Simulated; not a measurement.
**Si5Ge3: levels at named points**

Aim: the gap, band edges and levels at named points of Si5Ge3.

Program: an electronic-structure code. Level of theory: DFT PBEsol, scalar-relativistic, plane waves, PAW. These are calculated values, not measurements.

That is the level of the relaxation; later steps name their own.

**1. Starting point**

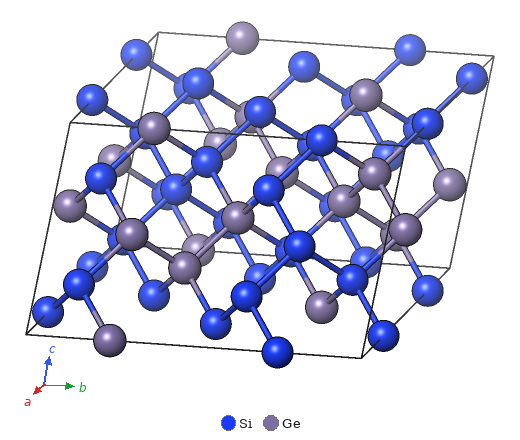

The starting structure, seen slightly off an axis (silicon blue, germanium purple). The cell drawn here is the conventional one.

Structure file:

```
Si Ge
1.0
     0.00000    5.51363    5.51363
     5.51363    0.00000    5.51363
     5.51363    5.51363    0.00000
Si Ge
10 6
Direct
  0.37500 0.37500 0.37500
  0.37500 0.37500 0.87500
  0.37500 0.87500 0.37500
  0.87500 0.37500 0.37500
  0.87500 0.37500 0.87500
  0.87500 0.87500 0.37500
  0.25000 0.25000 0.25000
  0.25000 0.25000 0.75000
  0.25000 0.75000 0.75000
  0.75000 0.75000 0.25000
  0.37500 0.87500 0.87500
  0.87500 0.87500 0.87500
  0.25000 0.75000 0.25000
  0.75000 0.25000 0.25000
  0.75000 0.25000 0.75000
  0.75000 0.75000 0.75000
```

**2. Probe: one point at the start**

input.yaml

```yaml
crystal:
  lattice:
    - [0.0, 5.5136325, 5.5136325]
    - [5.5136325, 0.0, 5.5136325]
    - [5.5136325, 5.5136325, 0.0]
  atoms:
    - { symbol: Si, position: [0.375, 0.375, 0.375] }
    - { symbol: Si, position: [0.375, 0.375, 0.875] }
    - { symbol: Si, position: [0.375, 0.875, 0.375] }
    - { symbol: Ge, position: [0.375, 0.875, 0.875] }
    - { symbol: Si, position: [0.875, 0.375, 0.375] }
    - { symbol: Si, position: [0.875, 0.375, 0.875] }
    - { symbol: Si, position: [0.875, 0.875, 0.375] }
    - { symbol: Ge, position: [0.875, 0.875, 0.875] }
    - { symbol: Si, position: [0.25, 0.25, 0.25] }
    - { symbol: Si, position: [0.25, 0.25, 0.75] }
    - { symbol: Ge, position: [0.25, 0.75, 0.25] }
    - { symbol: Si, position: [0.25, 0.75, 0.75] }
    - { symbol: Ge, position: [0.75, 0.25, 0.25] }
    - { symbol: Ge, position: [0.75, 0.25, 0.75] }
    - { symbol: Si, position: [0.75, 0.75, 0.25] }
    - { symbol: Ge, position: [0.75, 0.75, 0.75] }
basis:
  ecutwfc: 420
kpoints:
  mp_grid: { grid: [4, 4, 4] }
hamiltonian:
  xc: pbesol
scf:
  occupations: { method: gaussian, width: 0.1 }
output:
  forces: true
  stress: true
  eigenvalues: true
```

Command:

```sh
> dft run input.yaml --threads 4 --pin off --max-ram 10240MiB --backend cpu --events-out ev --progress --plain --runs-dir out
```

Log, cut to the lines that bear on the results:

```text
Warning: RAYON_NUM_THREADS=4 ignored (pool sized by the plan → 4); use --threads N
[...]
Pseudopotentials: kind: paw
Pseudopotential: Si, paw, valence charge 4, recommended cutoff 420 eV (normal), Si.paw
Pseudopotential: Ge, paw, valence charge 14, recommended cutoff 420 eV (normal), Ge.paw
Functional definition: PBEsol
[...]
Crystal: 16 atoms, lattice volume = 335.230 Å³
Basis set: ecut = 420 eV, 6567 PW (Γ), exchange–correlation on 108×108×108 points (8 copies of the dense FFT grid, shifted against one another)
Bands: 78, of which v1, the nominal top of the filled ones, is band 62 counted from 1 (61 counted from 0)
Symmetry: 2 space group operations
Space group: C2 (ITA 5), of the structure as read, at distance tolerance 6.9e-5 Å
[...]
Entropy (-TS):   -0.000025 eV (-0.002 meV/atom)
Fermi energy:    7.355489 eV
[...]
--- Forces (eV/Å), atoms counted from 1 ---
  atom   1  Si     0.01807548     0.00177946    -0.45931803
  atom   2  Si     0.23067717    -0.25220723    -0.21081718
  atom   3  Si     0.23067717     0.25220723     0.21081718
  atom   4  Ge    -0.01952647    -0.52241358    -0.00101858
  atom   5  Si     0.01807548    -0.00177946     0.45931803
  atom   6  Si    -0.22958164     0.21471213     0.24638916
  atom   7  Si    -0.22958164    -0.21471213    -0.24638916
  atom   8  Ge    -0.01952647     0.52241358     0.00101858
[...]
--- Stress (GPa, compression-positive) ---
        0.060230       0.000000       0.000000
        0.000000       0.061042      -0.000125
        0.000000      -0.000125       0.061160
  P = ⅓ Tr σ = 0.0608 GPa (0.608 kbar)
--- Band table (eV; the first three rows and the last of 24) ---
[...]
```

Wall time 11 s (4 threads of Intel Xeon Platinum 8175M at 2.50GHz (Skylake/Cascade Lake), shared host); peak memory 1.1 GiB.

Read-out: pressure 0.1 GPa, largest force 0.55 eV/Å, gap on this mesh 0.46 eV. By this gap the next run takes a mesh of 6×6×6 and a smearing of 0.02 eV.

(Continued in part 2 of 3.)
